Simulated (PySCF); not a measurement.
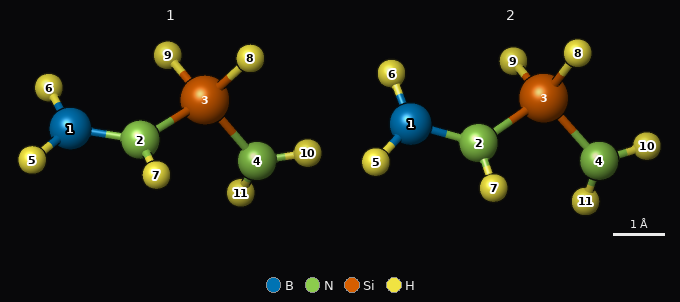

Two geometries of BSiN₂H₇, drawn at one scale. One is the start of a relaxation, the other its converged end. The picture is a ball-and-stick view, seen at a tilt.

Method: PBE0-D3(BJ)/def2-SVP geometry optimisation, gas phase (PySCF). 

Q: Which of the two is the end point?

A: Structure 1 is the relaxed one. The start comes from GFN2-xTB. Its atoms were then displaced at random by about 0.01 Å. The largest move after the best rigid fit is that of H7, 0.58 Å. By element the largest moves are H 0.58 Å, N 0.24 Å, B 0.15 Å, Si 0.11 Å. Near-neighbour distances that change, for instance: B1–H6 1.145 → 1.211 Å, Si3–H9 1.440 → 1.492 Å, B1–H5 1.166 → 1.211 Å, Si3–H8 1.459 → 1.494 Å. Among the angles between lasting bonds that change: N2–Si3–N4 101.8° → 109.3°, H10–N4–H11 106.9° → 111.6°, Si3–N4–H10 116.9° → 120.3°. Among other motions, groups turn about N2–Si3 by about 30°, Si3–N4 by about 20°. After 11 geometry steps the energy has fallen by 6.66 kcal/mol. The run took 30 s on 1 thread of Arm Neoverse V1, with other jobs on the host.
